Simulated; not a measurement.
**SiF4 (silicon tetrafluoride): methods side by side**

The species is SiF4 (5 atoms), meant as a singlet with charge 0. SMILES: `F[Si](F)(F)F`. Geometry: relaxed at PBE0-D4/def2-TZVP. The run starts from this shape.

```xyz
5

F     0.1432   -0.7919    1.3385
Si    0.0000    0.0000    0.0000
F    -1.0471    1.1444    0.1817
F    -0.4772   -0.9678   -1.1290
F     1.3811    0.6153   -0.3912
```

Each level gives the adiabatic ionisation energy (to the doublet cation, no zero-point term) (eV). The values are calculated.

```tsv
level	kind	program	value (eV)	CPU time (all runs)
HF/STO-3G	Hartree–Fock	unnamed code	8.06	11 s
HF/3-21G	Hartree–Fock	unnamed code	13.57	18 s
HF/6-31G* (Cartesian functions)	Hartree–Fock	unnamed code	13.69	42 s
PBE/def2-SVP	GGA	unnamed code	14.08	66 s
B3LYP/6-31G* (Cartesian functions)	global hybrid	unnamed code	14.91	59 s
```

The values span 8.06 to 14.91 eV. The second state's dipole differs much between rows, so they may not all be the same state. Without the sets that lack polarisation functions the rows with a basis span only 13.69 to 14.91 eV. CPU times are rough (shared hosts).

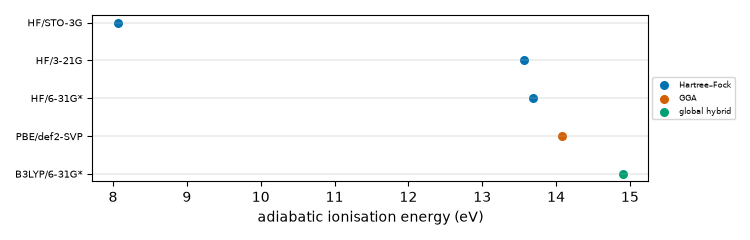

The values of the table, level by level.

Hardware used for the timed run behind this: one thread of Arm Neoverse V1. The machine was shared with other jobs. The program was a development build.
